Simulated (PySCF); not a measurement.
# Excited-state calculation of C$_{3}$H$_{12}$Ga$_{3}$N$_{3}$

- system: C$_{3}$H$_{12}$Ga$_{3}$N$_{3}$ ((HGaNMe)3 ring)
- method: TDDFT CAM-B3LYP/def2-SVPD, vertical, gas phase, core orbitals frozen in the response (PySCF 2.14.0)

The geometry comes from this level: PBE0-D3(BJ)/def2-SVP. It belongs to a series of runs on one base structure; here: H, NMe.

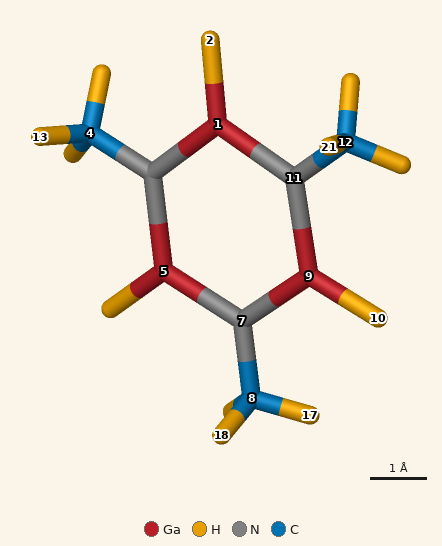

*The structure as given in the input (stick view, seen at a tilt; atoms are numbered from 1 in the order of the input). Sticks mark near contacts.*

**Key numbers**

- outcome: converged
- total energy: −6059.717550 hartree
- HOMO: −7.78 eV
- LUMO: 0.36 eV
- dipole moment: 0.18 D
- mean polarisability: 141.15 a.u.
- lowest singlet excitation: 4.91 eV
- hardware: 2 CPU threads, shared host
- wall time: 3.4 min (CPU time 7.2 min)
- peak memory: 2.8 GiB

Spin–orbit coupling is left out, which matters for the heavy atoms.

**The input**
```
{"job": {"kind": "uv", "xc": "CAM-B3LYP", "basis": "def2-SVPD", "ip": false, "nstates": 15}, "charge": 0, "multiplicity": 1}
Ga     0.800484     1.593000    -0.525302
H      1.513124     2.933101    -0.899124
N      1.609552    -0.031465    -0.818934
C      2.898847    -0.062971    -1.496731
Ga     0.862190    -1.618998    -0.269027
H      1.627610    -2.972172    -0.435396
N     -0.790607    -1.549723     0.534560
C     -1.417549    -2.794744     0.958337
Ga    -1.663047     0.036871     0.851268
H     -3.021189     0.071792     1.625093
N     -0.854986     1.584588     0.273784
C     -1.545747     2.850972     0.476607
H      2.802828    -0.169228    -2.593658
H      3.482314     0.857724    -1.320189
H      3.528063    -0.902825    -1.153492
H     -0.673860    -3.552766     1.261897
H     -2.085266    -2.647878     1.825205
H     -2.031467    -3.256752     0.162483
H     -0.841064     3.692517     0.598329
H     -2.177244     2.839177     1.382267
H     -2.209736     3.115759    -0.367545
```

The first line tells a small driver script what to run in PySCF; the rest is the geometry in Å.

Launched with:
```bash
OMP_NUM_THREADS=2 python <driver script> task.json out
```

**What the program printed**
```
coarse grid: 82816 points
cycle   1  E = -6059.5328173471  dE = -6.475e-01  |g| = 1.065e+00  |ddm| = 6.757e+00
cycle   2  E = -6059.3714246705  dE =  1.614e-01  |g| = 1.443e+00  |ddm| = 3.220e+00
cycle   3  E = -6059.7150000109  dE = -3.436e-01  |g| = 1.046e-01  |ddm| = 1.909e+00
cycle   4  E = -6059.7169009940  dE = -1.901e-03  |g| = 6.168e-02  |ddm| = 1.748e-01
cycle   5  E = -6059.7175533305  dE = -6.523e-04  |g| = 3.574e-03  |ddm| = 7.239e-02
cycle   6  E = -6059.7175593484  dE = -6.018e-06  |g| = 9.666e-04  |ddm| = 1.221e-02
final grid: 170936 points
cycle   7  E = -6059.7175500579  dE = -3.696e-07  |g| = 7.474e-04  |ddm| = 5.611e-03
cycle   8  E = -6059.7175500242  dE =  3.369e-08  |g| = 9.571e-04  |ddm| = 1.993e-03
cycle   9  E = -6059.7175502192  dE = -1.950e-07  |g| = 1.037e-04  |ddm| = 9.880e-04
cycle  10  E = -6059.7175502227  dE = -3.467e-09  |g| = 5.728e-05  |ddm| = 1.995e-04
cycle  11  E = -6059.7175502239  dE = -1.199e-09  |g| = 2.049e-05  |ddm| = 1.328e-04
cycle  12  E = -6059.7175502240  dE = -1.000e-10  |g| = 6.307e-06  |ddm| = 3.854e-05
```

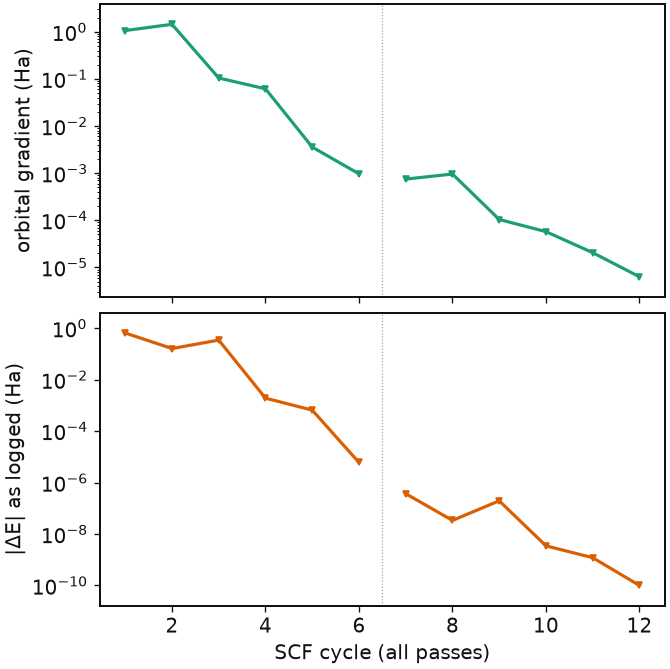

*Convergence of the self-consistent field: orbital gradient and size of the energy change against the SCF cycle. The dotted line marks the change from a coarse to the final integration grid.*

The first 6 cycles use a coarse grid, the final grid takes over at cycle 7, and the field converges after 12 cycles in all.

```
converged SCF energy = -6059.7175502240

Static polarisability (au): isotropic 141.154, principal 97.069 163.159 163.235

Singlet excitations
state   eV       nm        f      main configurations
  1   4.9057    252.7   0.00002   H-1->L 0.47, H->L+1 0.46
  2   5.3741    230.7   0.02736   H-1->L+2 0.70
  3   5.3743    230.7   0.01670   H->L+2 0.75
  4   5.4437    227.8   0.15678   H->L+1 0.35, H-1->L 0.34, H-1->L+2 0.09
  5   5.4466    227.6   0.16536   H->L 0.39, H-1->L+1 0.34
  6   5.6744    218.5   0.00037   H-1->L+1 0.47, H->L 0.41
  7   6.0749    204.1   0.00683   H->L+3 0.69, H-2->L 0.19
  8   6.0842    203.8   0.00551   H-1->L+3 0.68, H-2->L+1 0.19
  9   6.1573    201.4   0.01800   H->L+5 0.24, H-1->L+6 0.23, H-2->L+2 0.19
 10   6.3424    195.5   0.05739   H-3->L 0.48, H-4->L+1 0.40
 11   6.4418    192.5   0.00002   H->L+4 0.33, H->L+5 0.10, H-1->L+6 0.10
 12   6.4443    192.4   0.00002   H-1->L+4 0.33, H->L+6 0.10, H-1->L+5 0.10
 13   6.4963    190.9   0.00118   H-4->L+1 0.22, H-3->L 0.18, H->L+4 0.11
 14   6.5014    190.7   0.00082   H-4->L 0.21, H-3->L+1 0.21, H-1->L+4 0.10
 15   6.7348    184.1   0.00139   H-5->L 0.57, H-4->L+3 0.20

Triplet excitations (Tamm-Dancoff, eV): 4.7160 4.7214 4.7943 4.9070
```

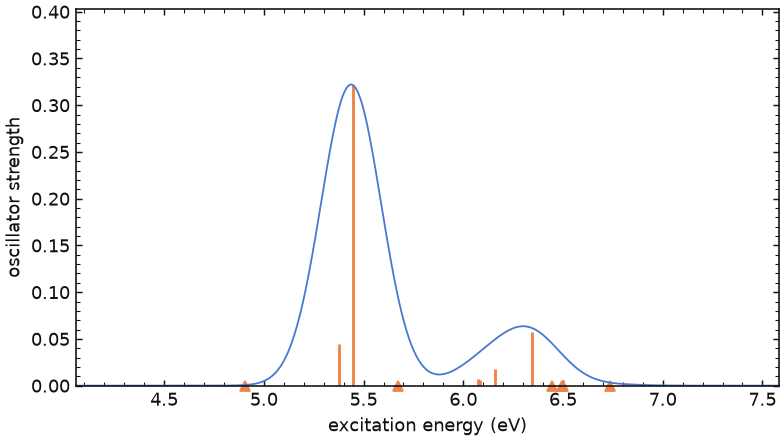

*Computed excitations as sticks (degenerate states added up, dark ones marked on the axis), with a Gaussian envelope of 0.35 eV full width at half maximum, scaled to the tallest.*

Of the 15 states the lowest lies at 4.91 eV (f = 0.000); the strongest line is at 5.45 eV, or 228 nm (f = 0.322, summed over 2 states that lie within 0.004 eV).

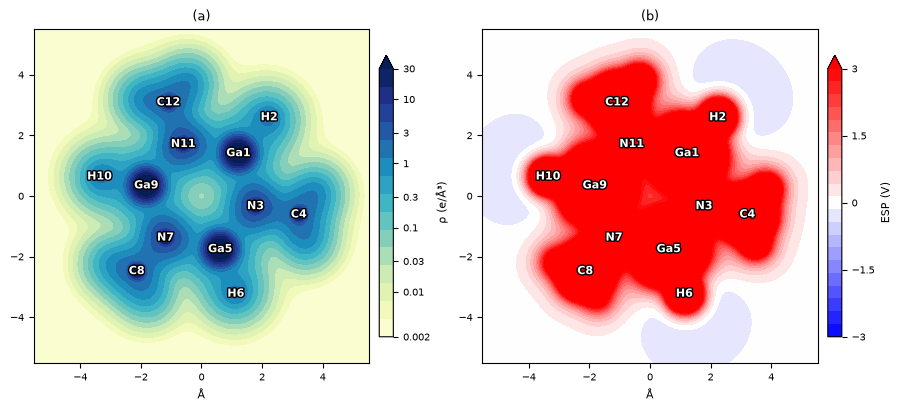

*(a) total electron density; (b) electrostatic potential on the plane of atoms Ga5, N7 and Ga9.*

Atoms in the plane: Ga, H, N and C. C–N (1.46 Å): ρ is about 1.9 e/Å³ halfway. Ga–N (1.84 Å): ρ is about 0.9 e/Å³ halfway. Ga–H (1.56 Å): ρ is about 0.97 e/Å³ halfway, with its minimum of 0.78 e/Å³ about 0.9 Å from Ga.

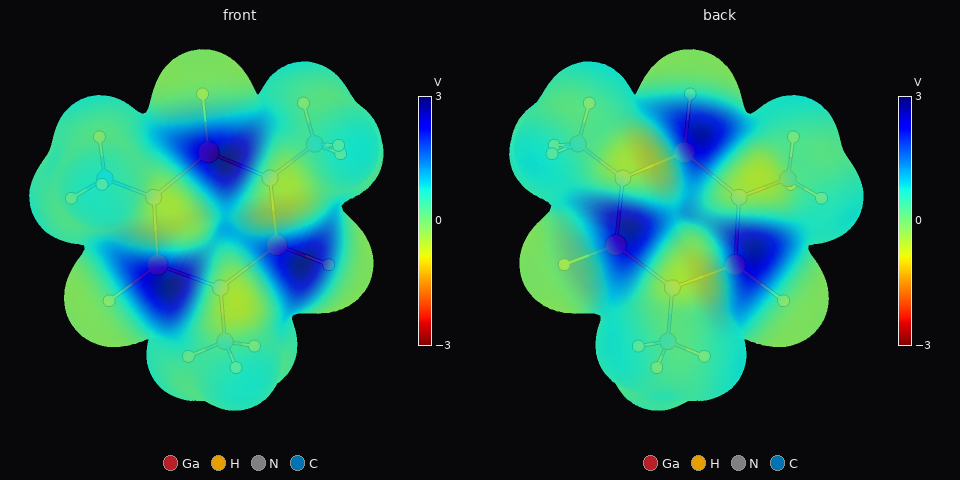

*The molecular electrostatic potential painted on the density surface at 0.004 e/bohr³, seen at a tilt and from behind; red is negative and blue positive.*

A positive charge is drawn to the negative regions and a negative charge to the positive ones. Its dipole moment is 0.18 D.

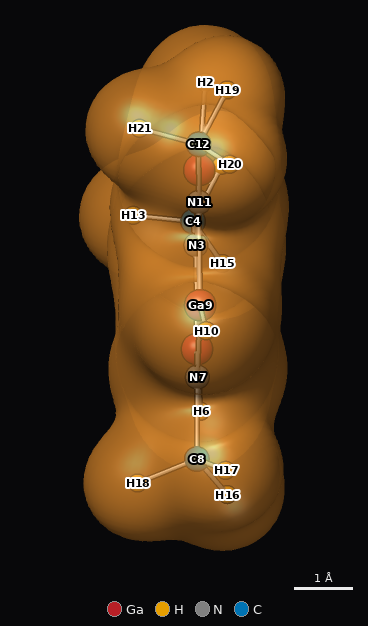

*Isosurface of the total electron density at 0.05 e/Å³ (orange), seen at an oblique angle.*

At this value the surface is in one piece. On the grid the lowest density along these lines, outside the cores, is 1.8 e/Å³ (C–N, 1.46 Å), 0.88 e/Å³ (Ga–N, 1.84 Å), 1.8 e/Å³ (C–H, 1.10 Å) and 0.78 e/Å³ (Ga–H, 1.56 Å).

Hardware used: 2 threads of Intel Xeon Platinum 8259CL. The machine was shared with other jobs.
